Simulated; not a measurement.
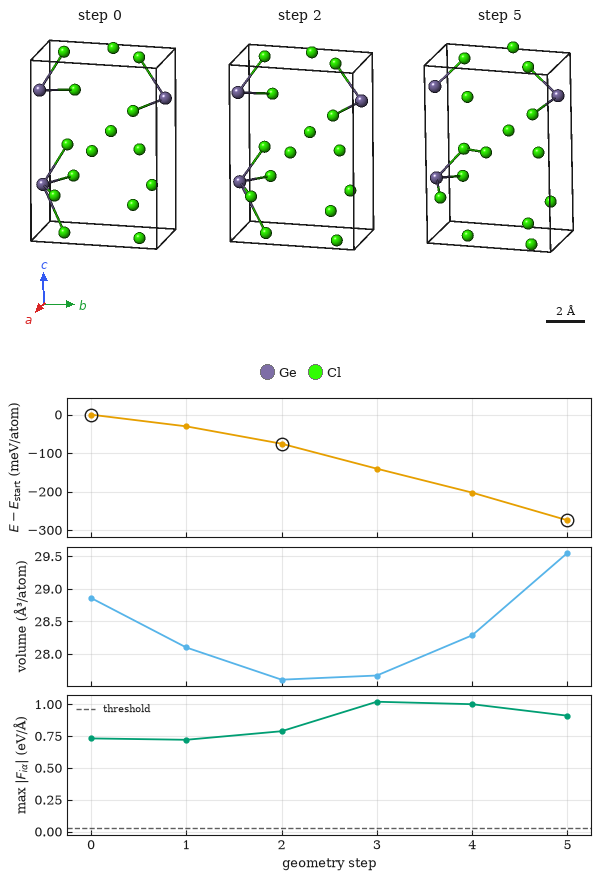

Frames of a relaxation of crystalline GeCl$_{5}$ (a generated structure, set up in P1) (coarse preliminary run), marked on the history of the run. The picture is a ball-and-stick view of the cell of the calculation, seen slightly off an axis.

The calculation used DFT PBE, scalar-relativistic, plane waves, PAW.

Input
```yaml
crystal:
  lattice:
    - [0.0250007658, 5.0209571014, 0.0183164032]
    - [-0.0563844215, 0.0252703963, 6.9127353285]
    - [9.9793782108, 0.0500015316, -0.0817367311]
  atoms:
    - { symbol: Ge, position: [0.5015478069, 0.0189473467, 0.2593101337] }
    - { symbol: Ge, position: [0.4999004841, -0.0051316305, 0.7793259668] }
    - { symbol: Cl, position: [0.5374068027, 0.220820656, 0.4937972577] }
    - { symbol: Cl, position: [0.4924998714, 0.1881380988, -0.0003214634] }
    - { symbol: Cl, position: [0.0074902125, 0.1887410726, 0.2612150775] }
    - { symbol: Cl, position: [0.0086629828, 0.2009980514, 0.736762541] }
    - { symbol: Cl, position: [0.4901209176, 0.787438219, 0.4863159035] }
    - { symbol: Cl, position: [0.5196691911, 0.7902484162, -0.0014959897] }
    - { symbol: Cl, position: [-0.006073573, 0.8113272526, 0.2352519183] }
    - { symbol: Cl, position: [-0.0594138627, 0.8049095879, 0.7489142153] }
    - { symbol: Cl, position: [0.0133412084, 0.5080606581, -0.01825978] }
    - { symbol: Cl, position: [-0.0051520418, 0.4855022711, 0.5191842194] }
basis:
  ecutwfc: 420
kpoints:
  mp_grid: { grid: [4, 4, 2] }
hamiltonian:
  xc: pbe
scf:
  occupations: { method: gaussian, width: 0.2 }
  lower_state_search: "off"
output:
  forces: true
  stress: true
  eigenvalues: true
relax:
  adjacent_minimum: "off"
  f_tol: 0.025
  max_steps: 60
  cell: { stress_tol: 0.25 }
```

Launched with:
```bash
dft run input.yaml --threads 1 --pin off --max-ram 2560MiB --backend cpu --events-out ev --progress --plain --runs-dir out
```

### Describe the path.

The run was cut off at its time limit before the relaxation converged, so the last structure is only a point on the way. Over 5 geometry steps the energy falls by 274 meV per atom. Largest force component: 0.73 eV/Å at the start, 0.91 eV/Å at the end. The pressure goes from −1.09 to 1.93 GPa. Cl9 moves most relative to the cell: 0.81 Å roughly along −c. By element the largest moves are Cl 0.81 Å, Ge 0.50 Å. The volume changes by +2.4 %, with a 5.021 → 5.393 Å (+7.4 %), b 6.913 → 6.742 Å (−2.5 %), c 9.980 → 9.772 Å (−2.1 %), α 90.9° → 92.9°, β 89.4° → 90.0°, γ 89.6° → 92.2°. Some distances before and after: Cl9–Cl11 3.260 → 2.337 Å, Cl6–Cl10 2.766 → 2.052 Å, Ge1–Cl4 2.861 → 3.556 Å, Cl3–Cl12 2.957 → 2.361 Å. New near contacts form, among them: Cl3–Cl12 (2.96 → 2.36 Å), Cl6–Cl10 (2.77 → 2.05 Å), Cl9–Cl11 (3.26 → 2.34 Å). Bond angles that change, for instance: Cl4–Ge2–Cl8 64.2° → 93.1°, Cl3–Ge1–Cl5 81.4° → 92.3°. The space group stays P1 (No. 1). From step 0 to 2: Cl10 moves most (0.38 Å), volume −4.3 %, energy −75.5 meV per atom. From step 2 to 5: Cl9 moves most (0.57 Å), volume +7.1 %, energy −199 meV per atom.

```csv
step,"E − E(0), meV/atom","largest force component, eV/Å","pressure, GPa","volume, Å³/atom"
0,0.00,0.7321,-1.09,28.861
1,-30.41,0.7213,-0.53,28.101
2,-75.50,0.7885,0.63,27.606
3,-140.41,1.0199,2.14,27.670
4,-202.55,1.0005,2.93,28.287
5,-274.47,0.9103,1.93,29.553
```

Limits of the set-up: without a dispersion correction the spacing of layers or molecules that only dispersion holds together is unreliable.

Time and hardware: the PBE cell relaxation behind this (12 atoms in its input) was stopped at its time limit after 8.6 min of wall time on one thread of Intel Xeon at 2.5 GHz (Skylake/Cascade Lake), with a peak memory of 0.68 GiB. The host was shared, so the time is rough. The program was a development build.
